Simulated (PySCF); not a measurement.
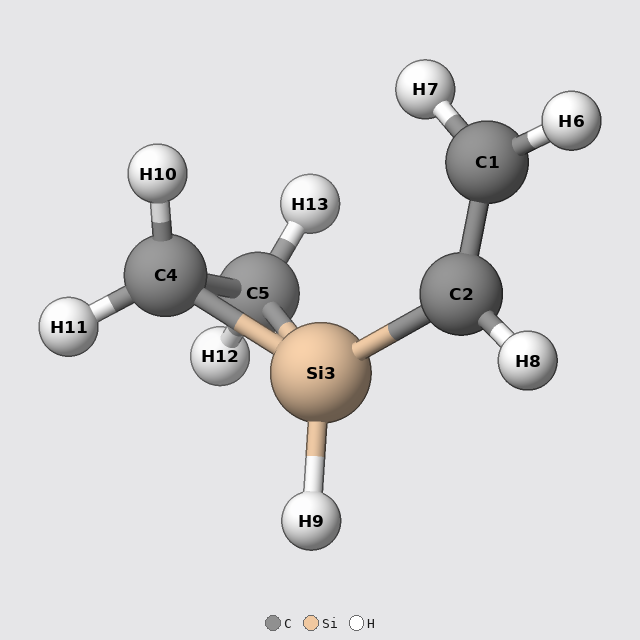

The computed structure is the end point of a PBE0-D3(BJ)/def2-SVP optimisation. No frequency run is at hand to confirm it as a minimum. Properties computed with B3LYP/pcJ-1 indirect spin-spin coupling, non-relativistic, gas phase (PySCF 2.14.0). Isotopes: 13C, 1H, 29Si.

Give the spin–spin coupling constants of these pairs, with the number of bonds between them: Si3/C5, Si3/H8, Si3/H11, Si3/H12.

```tsv
pair	bonds apart	J (Hz)
Si3, C5	1	−24.3
Si3, H8	2	−14.3
Si3, H11	2	3.8
Si3, H12	2	3.8
```

Timing: the B3LYP/pcJ-1 indirect spin-spin coupling run behind this (13 atoms in its input) took 54 s of wall time on one thread of Arm Neoverse N1, with a peak memory of 0.88 GiB. The host was shared with other jobs.
